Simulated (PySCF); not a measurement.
# One shape, several levels: [CH3]− (SMILES [CH3-])

Aim: a comparison of 6 runs (B3LYP/6-31G, PBE0/6-31G, SVWN5/6-31G, MP2/6-31G, CCSD(T)/6-31G, UCCSD(T)/6-31G) of [CH3]−. 

The results are computed with PySCF 2.14.0.

2 further runs of the same task are left out: 2 set aside as unsound or not needed.

**1. The system as given**

The species is [CH3]− (4 atoms), meant as a singlet with charge -1. SMILES: `[CH3-]`. The C1–H3 distance was set to 3.111 Å, away from the relaxed value. At this shape a bond of the SMILES string is far longer than usual.

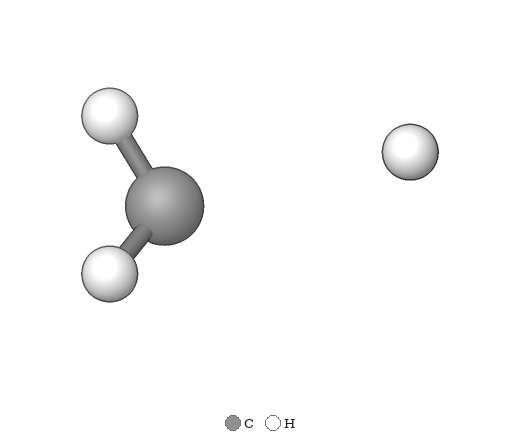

The structure, seen from a chosen angle (carbon grey, hydrogen white).

**2. A single-point energy at B3LYP/6-31G (run 1)**

Contents of geometry.xyz:

```xyz
4
CH3
C      1.000140    -0.241526     1.897460
H      1.281040     0.813844     2.101500
H     -0.783290    -0.107350    -0.647820
H      1.941580    -0.723736     1.557590
```

Contents of input.py:

```python
from pyscf import gto, dft

mol = gto.M(
    atom='geometry.xyz',
    spin=0,
    verbose=3,
    basis='6-31g',
    charge=-1,
    max_memory=1860,
)

mf = dft.RKS(mol)
mf.xc = 'b3lyp'
mf.conv_tol = 1e-10
mf.grids.level = 5
mf.kernel()
if not mf.converged:
    mf = mf.newton().run(mf.mo_coeff, mf.mo_occ)

energy = mf.e_tot
print('Final energy', energy)
```

Started as:

```console
$ OMP_NUM_THREADS=1 python input.py
```

The log of the run:

```text
converged SCF energy = -39.6376264447264
Final energy -39.637626444726415
```

Run time: 1.9 s. Hardware: 1 thread of Arm Neoverse V1, shared host; peak memory 0.16 GiB.

**3. The energy at PBE0/6-31G (run 2)**

Contents of input.py:

```python
from pyscf import gto, dft

mol = gto.M(
    atom='''
C        1.000140      -0.241526       1.897460
H        1.281040       0.813844       2.101500
H       -0.783290      -0.107350      -0.647820
H        1.941580      -0.723736       1.557590
''',
    charge=-1,
    verbose=4,
    max_memory=1860,
    spin=0,
    basis='6-31g',
)

mf = dft.RKS(mol, xc='pbe0')
mf.conv_tol = 1e-10
mf.grids.level = 5
mf.kernel()
if not mf.converged:
    mf = mf.newton().run(mf.mo_coeff, mf.mo_occ)

e_final = mf.e_tot
print('E = %.10f Eh' % e_final)
```

Started as:

```console
$ OMP_NUM_THREADS=1 python input.py
```

The log of the run:

```text
PySCF version 2.14.0

[... 71 lines left out ...]
converged SCF energy = -39.5655340457576
E = -39.5655340458 Eh
```

It took 1.7 s on 1 thread of Arm Neoverse V1, shared host; peak memory 0.16 GiB.

Runs 3 to 5 aren't shown in full; the table further down has their settings and results.

**4. The energy at UCCSD(T)/6-31G (run 6)**

Contents of calc.py:

```python
from pyscf import gto, cc

system = gto.Mole()
system.atom = 'C 1.000140 -0.241526 1.897460; H 1.281040 0.813844 2.101500; H -0.783290 -0.107350 -0.647820; H 1.941580 -0.723736 1.557590'
system.max_memory = 1860
system.verbose = 4
system.spin = 0
system.charge = -1
system.basis = '6-31g'
system.build()

calc0 = system.UHF()
calc0.conv_tol = 1e-10
calc0.kernel()
if not calc0.converged:
    calc0 = calc0.newton().run(calc0.mo_coeff, calc0.mo_occ)
for _ in range(3):
    mo, _, stable, _ = calc0.stability(return_status=True)
    if stable:
        break
    calc0.kernel(calc0.make_rdm1(mo, calc0.mo_occ))

mycc = cc.CCSD(calc0, frozen=1)
mycc.kernel()
e_t = mycc.ccsd_t()
etot = mycc.e_tot + e_t
print('E(%s) = %.9f' % ('CCSD(T)', etot))
```

Started as:

```console
$ OMP_NUM_THREADS=1 python calc.py
```

The log of the run:

```text
PySCF version 2.14.0

[... 230 lines left out ...]
SCF not converged.
[... 81 lines left out ...]
converged SCF energy = -39.331163651227  <S^2> = 0.95766029  2S+1 = 2.197872
[... 52 lines left out ...]
UCCSD converged
[... 2 lines left out ...]
E(CCSD(T)) = -39.428520486
```

It took 1.4 s on 1 thread of Arm Neoverse V1, shared host; peak memory 0.12 GiB.

**5. The series**

```tsv
run	level	integration grid	frozen core orbitals	energy (Eh)	HOMO energy (eV)	LUMO energy (eV)	HOMO–LUMO gap (eV)	wall time
1	B3LYP/6-31G	5	–	-39.637626	1.64	3.70	2.06	1.9 s
2	PBE0/6-31G	5	–	-39.565534	1.47	3.82	2.35	1.7 s
3	SVWN5/6-31G	5	–	-39.219435	2.59	3.04	0.44	1.9 s
4	MP2/6-31G	–	1	-39.381828	0.18	7.31	7.13	0.81 s
5	CCSD(T)/6-31G	–	1	-39.441455	0.18	7.31	7.13	0.91 s
6	UCCSD(T)/6-31G	–	1	-39.428520	-0.09	7.54	7.64	1.4 s
```

**6. What came out**

| quantity | value |
| --- | --- |
| run 6: total energy | -39.42852 Eh |
| run 6: HOMO energy (Hartree–Fock orbitals) | -0.09 eV |
| run 6: LUMO energy (Hartree–Fock orbitals) | 7.54 eV |
| run 6: HOMO–LUMO gap (to an unbound level, set by the basis) | 7.64 eV |
| run 6: correlation energy (1 core orbital frozen) | -97.4 mEh |
| run 6: (T) correction | -2.24 mEh |
| run 6: ⟨S²⟩ of the reference determinant | 0.958 |
| run 6: T1 diagnostic | 0.064 |

What this shows: Over runs 1, 2, 3 the HOMO–LUMO gap runs from 0.44 eV (SVWN5/6-31G) to 2.35 eV (PBE0/6-31G). The empty levels of an anion lie above zero and hang on the basis. Totals of different functionals can't be ranked against each other. In runs 1, 2, 3, 4, 5 the HOMO lies above zero, so the outermost electron may be held by the basis alone. In run 5 the T1 diagnostic is large, so a single reference may not serve. Spin contamination of the reference: run 6 ⟨S²⟩ = 0.96. Where it is this large, the reference is a mixture of spin states, and values that rest on it are in doubt. All runs together took 8.7 s, the longest 1.9 s.
